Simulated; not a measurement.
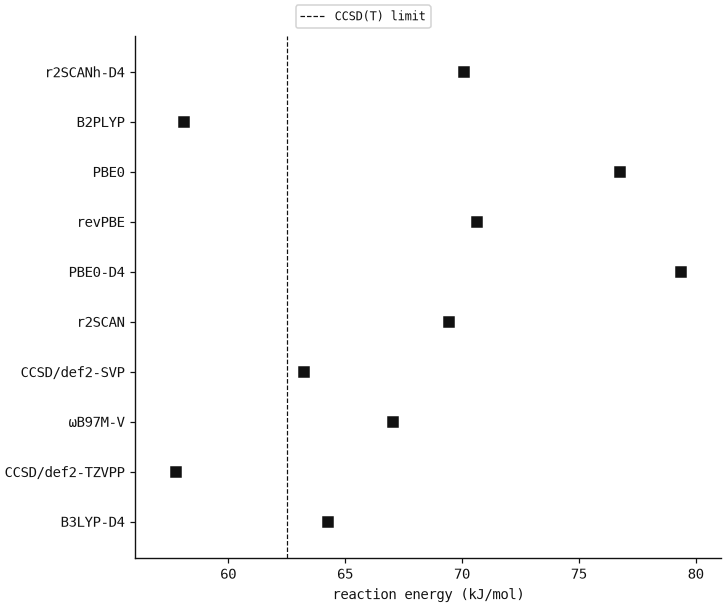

Electronic reaction energy of AlSi₃H₉ ([AlH2][SiH2][SiH2][SiH3]) + CH₆BNSi (BN1C[SiH2]1) → CH₆AlNSi ([AlH2][N]1C[SiH2]1) + BSi₃H₉ (B[SiH2][SiH2][SiH3]) (SMILES in brackets) at several levels (functionals in def2-TZVPP unless a basis is named), isolated molecules at PBE0-D4 triple-zeta geometries, minima by their frequencies, no zero-point or thermal terms. The line is frozen-core CCSD(T) at the basis limit (MP2 extrapolated from triple and quadruple zeta, plus CCSD(T) less MP2 in a smaller set). B2PLYP holds a correlation term that converges slowly with the basis, so part of the distance to the limit is basis error. No dispersion term is added to B2PLYP, PBE0, revPBE and r2SCAN. The distance of CCSD/def2-SVP and CCSD/def2-TZVPP to the limit includes basis error.

**What range do the values span, the line included?**

From 57.8 kJ/mol (CCSD/def2-TZVPP) to 79.4 kJ/mol (PBE0-D4).

**Give the values.**

```tsv
level	kJ/mol	less CCSD(T) limit
r2SCANh-D4	70.1	7.6
B2PLYP	58.1	−4.4
PBE0	76.7	14.2
revPBE	70.6	8.1
PBE0-D4	79.4	16.9
r2SCAN	69.5	7.0
CCSD/def2-SVP	63.2	0.7
ωB97M-V	67.1	4.6
CCSD/def2-TZVPP	57.8	−4.7
B3LYP-D4	64.3	1.8
CCSD(T) limit	62.5	0.0
```

Caveats: one conformer of each flexible molecule.
